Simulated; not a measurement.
## Simulated STM of Rh(100)-c(2x2)-Pb surface alloy

What would an STM show on Rh(100)-c(2x2)-Pb surface alloy at several biases?

Method: plane-wave DFT, LDA, built-in PAW, in the first sound run; inputs show where later runs differ.

**1. Starting point**

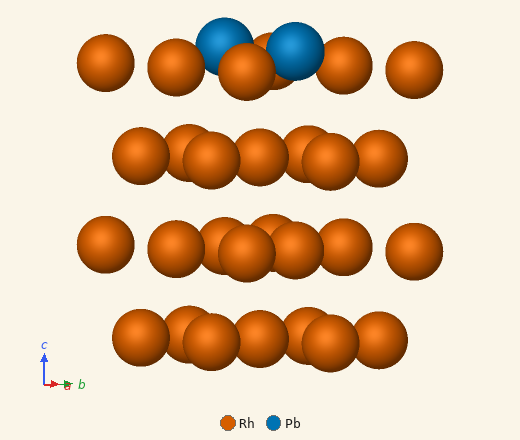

The cell as given, from the side, with the c axis up (rhodium orange, lead blue). 2×1×1 cells are drawn. Some periodic images of atoms are drawn too.

The cell holds 8 atoms: 7 Rh and 1 Pb. Its edges and angles: a = 3.800 Å, b = 3.800 Å, c = 23.064 Å, α = 90.0°, β = 90.0°, γ = 90.0°. Vacuum lies along c.

**2. Relaxing the slab**

The structure is relaxed first, because levels and dipoles at a surface follow the positions of the outer atoms.

Input file input.yaml:

```yaml
crystal:
  lattice:
    - [3.8, 0.0, 0.0]
    - [0.0, 3.8, 0.0]
    - [0.0, 0.0, 23.064]
  atoms:
    - { symbol: Rh, position: [0.0, 0.5, 0.3685397156] }
    - { symbol: Rh, position: [0.5, 0.0, 0.3685397156] }
    - { symbol: Rh, position: [0.0, 0.0, 0.4509191814] }
    - { symbol: Rh, position: [0.5, 0.5, 0.4509191814] }
    - { symbol: Rh, position: [0.0, 0.5, 0.5332986472] }
    - { symbol: Rh, position: [0.5, 0.0, 0.5332986472] }
    - { symbol: Rh, position: [0.0, 0.0, 0.6156781131] }
    - { symbol: Pb, position: [0.5, 0.5, 0.6314602844] }
kpoints:
  mp_grid: { grid: [7, 7, 1] }
hamiltonian:
  xc: lda
scf:
  occupations: { method: fermi_dirac, width: 0.1 }
  convergence: { dr2_threshold: 1.0e-08 }
efield:
  axis: 3
  dipole_correction: true
  ramp_position: 0.97
  ramp_width: 0.06
relax:
  f_tol: 0.015
  max_steps: 90
  constraints: [{ sites: [0, 1, 2, 3] }]
output:
  write_potential: true
  write_density: true
  volumetric_format: npy
```

Started as:

```console
dft run input.yaml --threads 2 --pin off --max-ram 3072MiB --backend cpu --events-out ev --progress --plain --runs-dir out
```

Numbers of over 12 decimals in the logs are rounded to 6 here.

What it wrote:

```text
Engine: dft, aarch64-unknown-linux-gnu
Pseudopotentials: kind: paw
Pseudopotential: Rh, paw, valence charge 17, recommended cutoff 420 eV (normal), Rh.paw
Pseudopotential: Pb, paw, valence charge 14, recommended cutoff 420 eV (normal), Pb.paw
Functional definition: SPW92
  exchange = slater_x
  correlation = pw_c
Crystal: 8 atoms, lattice volume = 333.044 Å³
Basis set: ecut = 420 eV, 6501 PW (Γ)
Bands: 80, of which v1, the nominal top of the filled ones, is band 67 counted from 1 (66 counted from 0)
Symmetry: 8 space group operations
Space group: P4mm (ITA 99), of the structure as read, at distance tolerance 6.9e-5 Å
k-points: 10 of 49
Non-local potential: Rh, projectors of the file, l = 0: 3, l = 1: 2, l = 2: 2, l = 3: 1
Non-local potential: Pb, projectors of the file, l = 0: 2, l = 1: 2, l = 2: 2, l = 3: 2
PAW form: soft (Blöchl's): semilocal exchange-correlation on the pseudo side does not see the compensation charge
PAW frozen core: Rh, regenerated for the run's functional, and the local potential with it (the file was generated under x = pbe(κ = 0.804, μ = 0.219515), c = pbe(β = 0.066725))
PAW frozen core: Pb, regenerated for the run's functional, and the local potential with it (the file was generated under x = pbe(κ = 0.804, μ = 0.219515), c = pbe(β = 0.066725))
PAW one-centre angular grid: Rh, 590 points (default); XC on 64 Gauss nodes
PAW one-centre angular grid: Pb, 590 points (default); XC on 64 Gauss nodes
Initial density: superposition of atomic densities (neutral atoms: chi_scale 0, normalization atom), corrected by the library's trained network
Initial wavefunctions: pseudopotential atomic-orbital guess
Functional: x = slater, c = lda
SCF iter   1: F=—  HF=-55549.343312 eV  |F-HF|=—  |Δ(HF+E_count)|=         —  Δρ=1.43e-2  dr2=4.97e0  ethr=1.77e-3  p=0.082 e·Å  D=4.47e-2 V/Å  ΔV_dip=-1.03 eV  dr2_dipole=1.55e0  V_vac-E_F(+/−)=4.01/5.04 eV  ⟨swp⟩=9.5  Hψ=3915  notcnv=0  defer=5
efield: sawtooth ramp at fractional position 0.9700 (set: `efield.ramp_position`, or a place that a band, a saddle search or an elastic batch's reference lends), width 0.0600; the density the first Hamiltonian is built on has a dipole p = 0.082 e·Å; the dipole correction subtracts the counter field D = 4.47e-2 V/Å, which shifts the + side's vacuum level by -1.03 eV against the − side's; the planar-averaged density in the ramp window peaks in size at 1.0e-5 e/Å³
preconditioner: auto → LDOS  [metal: Δε(μ)=0.030 eV  Ē_g=7.312 eV  σ=0.100 eV  W_gap=0.07  n_scr=72 (ndim 8)  ℏωp=17.9 eV  f_vac=0.588  D(μ)=10.53/eV (n_scr^D=80)  β→1.0]
SCF iter   2: F=—  HF=-55549.221748 eV  |F-HF|=—  |Δ(HF+E_count)|=   1.22e-1  Δρ=7.82e-3  dr2=3.19e-1  ethr=1.77e-3  p=0.075 e·Å  D=4.10e-2 V/Å  ΔV_dip=-0.95 eV  dr2_dipole=4.31e-2  V_vac-E_F(+/−)=4.42/5.36 eV  ⟨swp⟩=2.4  Hψ=1148  notcnv=0  defer=15
SCF iter   3: F=—  HF=-55549.194088 eV  |F-HF|=—  |Δ(HF+E_count)|=   2.77e-2  Δρ=2.83e-3  dr2=3.82e-2  ethr=2.40e-4  p=0.072 e·Å  D=3.94e-2 V/Å  ΔV_dip=-0.91 eV  dr2_dipole=3.52e-3  V_vac-E_F(+/−)=4.42/5.32 eV  ⟨swp⟩=2.1  Hψ=1265  notcnv=0  defer=15
SCF iter   4: F=—  HF=-55549.189204 eV  |F-HF|=—  |Δ(HF+E_count)|=   4.88e-3  Δρ=4.61e-4  dr2=2.77e-3  ethr=2.87e-5  p=0.075 e·Å  D=4.08e-2 V/Å  ΔV_dip=-0.94 eV  dr2_dipole=6.96e-5  V_vac-E_F(+/−)=4.42/5.36 eV  ⟨swp⟩=2.2  Hψ=1180  notcnv=0  defer=15
SCF iter   5: F=—  HF=-55549.189138 eV  |F-HF|=—  |Δ(HF+E_count)|=   6.66e-5  Δρ=2.37e-4  dr2=3.29e-4  ethr=2.08e-6  p=0.076 e·Å  D=4.12e-2 V/Å  ΔV_dip=-0.95 eV  dr2_dipole=3.62e-6  V_vac-E_F(+/−)=4.44/5.39 eV  ⟨swp⟩=2.2  Hψ=1170  notcnv=0  defer=15
SCF iter   6: F=—  HF=-55549.189214 eV  |F-HF|=—  |Δ(HF+E_count)|=   7.64e-5  Δρ=7.61e-5  dr2=4.78e-5  ethr=2.47e-7  p=0.076 e·Å  D=4.14e-2 V/Å  ΔV_dip=-0.96 eV  dr2_dipole=2.32e-8  V_vac-E_F(+/−)=4.44/5.40 eV  ⟨swp⟩=2.2  Hψ=1126  notcnv=0  defer=15
SCF iter   7: F=—  HF=-55549.189207 eV  |F-HF|=—  |Δ(HF+E_count)|=   6.63e-6  Δρ=3.63e-5  dr2=6.68e-6  ethr=3.60e-8  p=0.077 e·Å  D=4.16e-2 V/Å  ΔV_dip=-0.96 eV  dr2_dipole=2.42e-7  V_vac-E_F(+/−)=4.44/5.40 eV  ⟨swp⟩=2.3  Hψ=1132  notcnv=0  defer=15
SCF iter   8: F=—  HF=-55549.188365 eV  |F-HF|=—  |Δ(HF+E_count)|=   8.42e-4  Δρ=9.55e-6  dr2=7.53e-7  ethr=5.02e-9  p=0.077 e·Å  D=4.17e-2 V/Å  ΔV_dip=-0.96 eV  dr2_dipole=5.29e-10  V_vac-E_F(+/−)=4.44/5.41 eV  ⟨swp⟩=2.0  Hψ=1092  notcnv=0  defer=15
SCF iter   9: F=—  HF=-55549.188366 eV  |F-HF|=—  |Δ(HF+E_count)|=   5.54e-7  Δρ=3.97e-6  dr2=5.94e-8  ethr=5.66e-10  p=0.077 e·Å  D=4.17e-2 V/Å  ΔV_dip=-0.96 eV  dr2_dipole=3.56e-9  V_vac-E_F(+/−)=4.44/5.41 eV  ⟨swp⟩=2.0  Hψ=1144  notcnv=0  defer=15
SCF iter  10: F=-55549.188366 eV  HF=-55549.188366 eV  |F-HF|=1.88e-8  |Δ(HF+E_count)|=   1.87e-7  Δρ=1.34e-6  dr2=7.43e-9  ethr=7.52e-12  p=0.077 e·Å  D=4.17e-2 V/Å  ΔV_dip=-0.96 eV  dr2_dipole=8.38e-11  V_vac-E_F(+/−)=4.44/5.41 eV  ⟨swp⟩=10.9  Hψ=6174  notcnv=0
SCF 1 converged in 10 iterations: F = -55549.188366 eV  dr2 = 7.43e-9
  greatest PAW one-centre occupation: 1.000 electrons in one spin orbital (limit 2), on the Rh atom at site 2 (counted from 0), in its partial waves of l = 0
relax step   1: F+E_penalty+E_count = -55549.18836589 eV  Δ(F+E_penalty+E_count) = +0.000e0 eV  max|allowed force component| = 7.006e-1 eV/Å  Δτ_max = 0.0000 Å  (10 SCF iters, accepted)
Initial density: handed on by an earlier stage of this run
Initial wavefunctions: those handed on with the density
iter 1 solved again at ethr=1.36e-3 eV; its pass at ethr=3.10e-3 eV (dr2=1.81e0 eV) is discarded
SCF iter   1: F=—  HF=-55549.309309 eV  |F-HF|=—  |Δ(HF+E_count)|=         —  Δρ=1.32e-2  dr2=1.77e0  ethr=1.36e-3  p=0.077 e·Å  D=4.17e-2 V/Å  ΔV_dip=-0.96 eV  dr2_dipole=4.99e-1  V_vac-E_F(+/−)=4.42/5.38 eV  ⟨swp⟩=1.5  Hψ=3155  notcnv=0  defer=7
efield: sawtooth ramp at fractional position 0.9700 (set: `efield.ramp_position`, or a place that a band, a saddle search or an elastic batch's reference lends), width 0.0600; the density the first Hamiltonian is built on has a dipole p = 0.077 e·Å; the dipole correction subtracts the counter field D = 4.17e-2 V/Å, which shifts the + side's vacuum level by -0.96 eV against the − side's; the planar-averaged density in the ramp window peaks in size at 3.0e-6 e/Å³
preconditioner: auto → LDOS  [metal: Δε(μ)=0.035 eV  Ē_g=7.443 eV  σ=0.100 eV  W_gap=0.09  n_scr=72 (ndim 8)  ℏωp=17.9 eV  f_vac=0.592  D(μ)=10.57/eV (n_scr^D=80)  β→1.0]
[...]
SCF iter   7: F=—  HF=-55549.262289 eV  |F-HF|=—  |Δ(HF+E_count)|=   2.56e-6  Δρ=6.58e-6  dr2=1.76e-7  ethr=2.03e-9  p=0.078 e·Å  D=4.26e-2 V/Å  ΔV_dip=-0.98 eV  dr2_dipole=7.38e-9  V_vac-E_F(+/−)=4.40/5.39 eV  ⟨swp⟩=2.2  Hψ=1097  notcnv=0  defer=14
SCF iter   8: F=—  HF=-55549.262289 eV  |F-HF|=—  |Δ(HF+E_count)|=   2.87e-7  Δρ=2.50e-6  dr2=2.28e-8  ethr=1.32e-10  p=0.078 e·Å  D=4.26e-2 V/Å  ΔV_dip=-0.98 eV  dr2_dipole=5.95e-10  V_vac-E_F(+/−)=4.40/5.39 eV  ⟨swp⟩=3.2  Hψ=1460  notcnv=0  defer=14
SCF iter   9: F=-55549.262289 eV  HF=-55549.262289 eV  |F-HF|=1.87e-8  |Δ(HF+E_count)|=   1.29e-7  Δρ=8.31e-7  dr2=5.71e-9  ethr=7.52e-12  p=0.078 e·Å  D=4.26e-2 V/Å  ΔV_dip=-0.98 eV  dr2_dipole=7.72e-11  V_vac-E_F(+/−)=4.40/5.39 eV  ⟨swp⟩=9.9  Hψ=5630  notcnv=0
SCF 3 converged in 9 iterations: F = -55549.262289 eV  dr2 = 5.71e-9
relax step   3: F+E_penalty+E_count = -55549.26228897 eV  Δ(F+E_penalty+E_count) = -2.047e-2 eV  max|allowed force component| = 1.061e-1 eV/Å  Δτ_max = 0.0800 Å  (9 SCF iters, accepted)
[...]
relax step   4: F+E_penalty+E_count = -55549.26346164 eV  Δ(F+E_penalty+E_count) = -1.173e-3 eV  max|allowed force component| = 3.347e-2 eV/Å  Δτ_max = 0.0260 Å  (8 SCF iters, accepted)
SCF iter   1: F=—  HF=-55549.264615 eV  |F-HF|=—  |Δ(HF+E_count)|=         —  Δρ=4.29e-4  dr2=2.21e-3  ethr=1.18e-5  p=0.078 e·Å  D=4.24e-2 V/Å  ΔV_dip=-0.98 eV  dr2_dipole=3.62e-4  V_vac-E_F(+/−)=4.41/5.39 eV  ⟨swp⟩=3.0  Hψ=1582  notcnv=0  defer=15
efield: sawtooth ramp at fractional position 0.9700 (set: `efield.ramp_position`, or a place that a band, a saddle search or an elastic batch's reference lends), width 0.0600; the density the first Hamiltonian is built on has a dipole p = 0.078 e·Å; the dipole correction subtracts the counter field D = 4.24e-2 V/Å, which shifts the + side's vacuum level by -0.98 eV against the − side's; the planar-averaged density in the ramp window peaks in size at 2.4e-6 e/Å³
preconditioner: auto → LDOS  [metal: Δε(μ)=0.003 eV  Ē_g=7.400 eV  σ=0.100 eV  W_gap=0.01  n_scr=72 (ndim 8)  ℏωp=17.9 eV  f_vac=0.590  D(μ)=10.82/eV (n_scr^D=88)  β→1.0]
SCF iter   2: F=—  HF=-55549.264539 eV  |F-HF|=—  |Δ(HF+E_count)|=   7.61e-5  Δρ=1.95e-4  dr2=1.96e-4  ethr=1.66e-6  p=0.078 e·Å  D=4.24e-2 V/Å  ΔV_dip=-0.98 eV  dr2_dipole=5.58e-7  V_vac-E_F(+/−)=4.41/5.39 eV  ⟨swp⟩=2.0  Hψ=1298  notcnv=0  defer=15
SCF iter   3: F=—  HF=-55549.264540 eV  |F-HF|=—  |Δ(HF+E_count)|=   9.10e-7  Δρ=5.84e-5  dr2=2.81e-5  ethr=1.48e-7  p=0.078 e·Å  D=4.26e-2 V/Å  ΔV_dip=-0.98 eV  dr2_dipole=4.76e-8  V_vac-E_F(+/−)=4.41/5.39 eV  ⟨swp⟩=2.2  Hψ=1212  notcnv=0  defer=15
SCF iter   4: F=—  HF=-55549.264544 eV  |F-HF|=—  |Δ(HF+E_count)|=   4.45e-6  Δρ=1.57e-5  dr2=1.30e-6  ethr=2.11e-8  p=0.078 e·Å  D=4.26e-2 V/Å  ΔV_dip=-0.98 eV  dr2_dipole=4.38e-9  V_vac-E_F(+/−)=4.41/5.39 eV  ⟨swp⟩=2.8  Hψ=1354  notcnv=0  defer=15
SCF iter   5: F=—  HF=-55549.263658 eV  |F-HF|=—  |Δ(HF+E_count)|=   8.86e-4  Δρ=5.71e-6  dr2=1.86e-7  ethr=9.76e-10  p=0.078 e·Å  D=4.26e-2 V/Å  ΔV_dip=-0.98 eV  dr2_dipole=4.95e-9  V_vac-E_F(+/−)=4.41/5.39 eV  ⟨swp⟩=2.6  Hψ=1321  notcnv=0  defer=15
SCF iter   6: F=—  HF=-55549.263658 eV  |F-HF|=—  |Δ(HF+E_count)|=   5.65e-7  Δρ=2.23e-6  dr2=2.89e-8  ethr=1.40e-10  p=0.078 e·Å  D=4.26e-2 V/Å  ΔV_dip=-0.98 eV  dr2_dipole=2.48e-10  V_vac-E_F(+/−)=4.41/5.39 eV  ⟨swp⟩=2.2  Hψ=1211  notcnv=0  defer=15
SCF iter   7: F=-55549.263658 eV  HF=-55549.263658 eV  |F-HF|=5.72e-9  |Δ(HF+E_count)|=   4.34e-8  Δρ=6.18e-7  dr2=2.38e-9  ethr=7.52e-12  p=0.078 e·Å  D=4.26e-2 V/Å  ΔV_dip=-0.98 eV  dr2_dipole=3.37e-10  V_vac-E_F(+/−)=4.41/5.39 eV  ⟨swp⟩=10.4  Hψ=5975  notcnv=0
SCF 5 converged in 7 iterations: F = -55549.263658 eV  dr2 = 2.38e-9
relax step   5: F+E_penalty+E_count = -55549.26365842 eV  Δ(F+E_penalty+E_count) = -1.968e-4 eV  max|allowed force component| = 9.218e-3 eV/Å  Δτ_max = 0.0121 Å  (7 SCF iters, accepted)
NSCF: frozen V_eff on 10 k-points
the band table was solved once a step of the walk had ended and its energy, with any forces and stress, was formed, with the checks that follow a solve (3960 applications of the Hamiltonian). They found nothing against the state; the energy, forces and stress were not computed again (output.eigenvalues in the input reference)
WARN: The output density's exchange-correlation potential varies sharply where the density is thin. Do not read a vacuum level from v_tot or v_xc, or from such a field of the output density. On a cell that repeats whose density bears no net charge and no dipole along the vacuum's axis use v_es (v_loc + v_h of the components); under efield.dipole_correction with no amplitude use v_es + v_field, which holds any externa [...]
SCF converged after 7 iterations
Free energy (F): -55549.263658 eV
Harris-Foulkes:  -55549.263658 eV  (|F-HF|=5.72e-9)
Internal energy: -55548.900820 eV  (E = F + TS)
E sigma→0 (E₀):  -55549.082239 eV
Entropy (-TS):   -0.362838 eV (-45.355 meV/atom)
Fermi energy:    4.241070 eV
Dipole field:    D = 0.042624 V/Å  (p = 0.078451 e·Å, saw-weighted, corrected)
Work function:   Φ+ = 4.4060 eV   Φ− = 5.3891 eV
Levels:          The Fermi level and band energies are counted from a zero that moves with the ramp; work functions are not
--- Per-component energies (eV) ---
  E_band       = -2843.798474
  E_kinetic    = 4308.263219
  E_local      = -206628.050175  (includes V_loc(G=0)·N_el)
  E_nonlocal   = 2886.569772
  E_hartree    = 100465.393894
  E_xc         = -1758.505976
  E_vxc        = -2074.456007  (∫ρ·V_xc dr)
  E_paw        = -34357.800311  (= ΣΔE_a)
  E_vpaw       = -2268.312639  (= ΣTr[D̂ρ^β])
  E_aug_tail   = 0.005238  (compensation charges beyond the density's cutoff)
  E_efield     = 0.001672  (sawtooth field / dipole correction)
  E_vefield    = 1.394072  (∫n·V_field dr)
  E_ewald      = 79530.942185
  E_core_change = 4.279662  (= ΣΔE_core)
  E_smearing   = -0.362838  (= −TS)
  E_closure    = 0.000000  (closes the sum)
  Σ components = -55549.263658   (vs F -55549.263658, Δ=0.00e0)
--- Forces (eV/Å), atoms counted from 1 ---
  atom   1  Rh     0.00000000    -0.00000000     0.95477475
  atom   2  Rh     0.00000000    -0.00000000     0.95477475
  atom   3  Rh    -0.00000000     0.00000000    -0.92579858
  atom   4  Rh    -0.00000000    -0.00000000    -0.98514730
  atom   5  Rh     0.00000000     0.00000000    -0.00253934
  atom   6  Rh    -0.00000000     0.00000000    -0.00253934
  atom   7  Rh     0.00000000     0.00000000     0.00921825
  atom   8  Pb    -0.00000000     0.00000000    -0.00308011
  max |Σ_I F_I| component: 3.37e-4 eV/Å
--- Band table (eV; the first three rows and the last of 10) ---
  k-point 0: bands = [... 63 lower, 4.2758, 4.3168, 4.6204, 4.8582, 4.8618, 4.8618, 5.1524, 5.3127, ... 9 higher]
  k-point 1: bands = [... 63 lower, 4.1404, 4.3747, 4.4962, 4.5481, 4.5562, 4.8599, 4.9568, 4.9680, ... 9 higher]
  k-point 2: bands = [... 63 lower, 3.7180, 3.9728, 3.9946, 4.2412, 4.2898, 4.3840, 4.5846, 4.7452, ... 9 higher]
  k-point 9: bands = [... 63 lower, 3.9183, 4.0343, 4.2530, 4.3155, 4.4471, 4.5796, 4.7181, 5.3105, ... 9 higher]
--- Relaxed structure (5 steps of the walk, 5 accepted, 0 SCFs on fresh bases) ---
  F+E_penalty+E_count = -55549.26365842 eV   max|allowed force component| = 9.218e-3 eV/Å
  atoms:
    - { symbol: Rh, position: [0.0, 0.500000, 0.3685397156] }
    - { symbol: Rh, position: [0.500000, 0.0, 0.3685397156] }
    - { symbol: Rh, position: [0.0, 0.0, 0.450919] }
    - { symbol: Rh, position: [0.500000, 0.500000, 0.450919] }
    - { symbol: Rh, position: [-4.530306961894443e-18, 0.500000, 0.529457] }
    - { symbol: Rh, position: [0.500000, 0, 0.529457] }
    - { symbol: Rh, position: [-5.664704677050478e-18, 0, 0.610874] }
    - { symbol: Pb, position: [0.500000, 0.500000, 0.631239] }
```

Elapsed: 2.1 min, on 2 threads of Arm Neoverse N1, shared host; peak memory 0.68 GiB; 4 min of CPU time.

The steps of the relaxation:

| step | energy less that of the first step (eV) | largest force component (eV/Å) |
| --- | --- | --- |
| 1 | 0.0000 | 0.7006 |
| 2 | -0.0535 | 0.3830 |
| 3 | -0.0739 | 0.1061 |
| 4 | -0.0751 | 0.0335 |
| 5 | -0.0753 | 0.0092 |

Forces are held to the 8 operations that the run works with; a distortion that breaks them can't arise in this run.

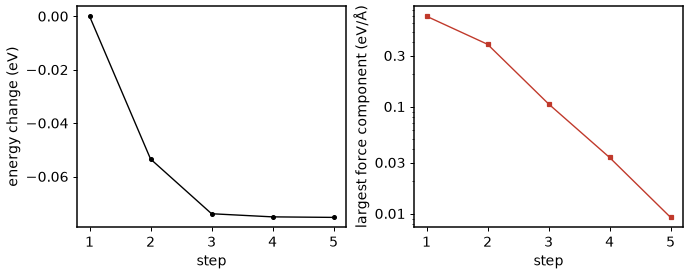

Energy and largest force along the relaxation.

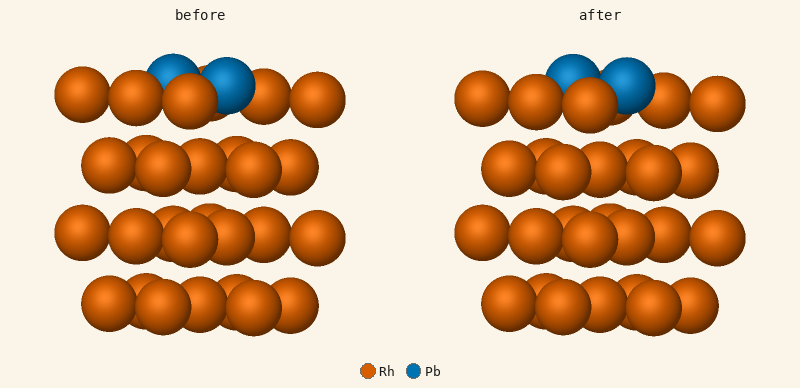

Before and after, at one scale.

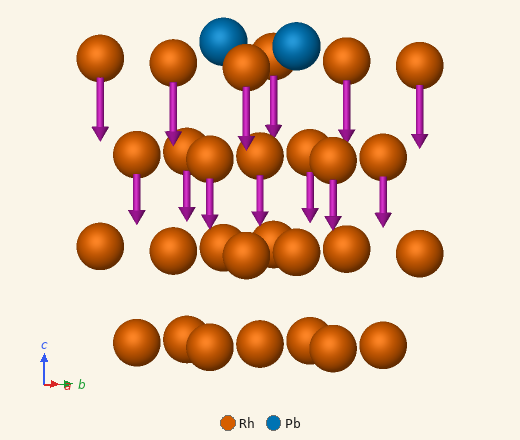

Displacements in the relaxation, exaggerated; the longest in the cell stands for 0.11 Å. 2×1×1 cells are drawn. Some periodic images of atoms are drawn too.

The atoms that moved most (Å):

| atom | dx | dy | dz | length |
| --- | --- | --- | --- | --- |
| Rh7 | 0.000 | 0.000 | -0.111 | 0.111 |
| Rh5 | 0.000 | 0.000 | -0.089 | 0.089 |
| Rh6 | 0.000 | 0.000 | -0.089 | 0.089 |
| Pb8 | 0.000 | 0.000 | -0.005 | 0.005 |

Numbers from this step:

* energy at zero smearing: -55549.0822 eV
* work function, upper face: 4.406 eV
* work function, lower face: 5.389 eV
* dipole along the normal: 0.07845 e·Å
* step between the vacuum levels: -0.9831 eV

The relaxation took 5 steps and lowered the energy by 0.075 eV; the largest force on the free atoms ends at 0.0092 eV/Å.

The work function of the upper face is 4.41 eV.

[end of part 1 of 3]

[Logs are printed without paths, hosts, clocks, repeated set-up lines and the standing remarks that a program may print on its own settings, such as how far it seeks lower states.]

[Hosts, paths, dates, database ids (printed as entryN), source tags and the programs' standing remarks are cut or masked in the printed files.]
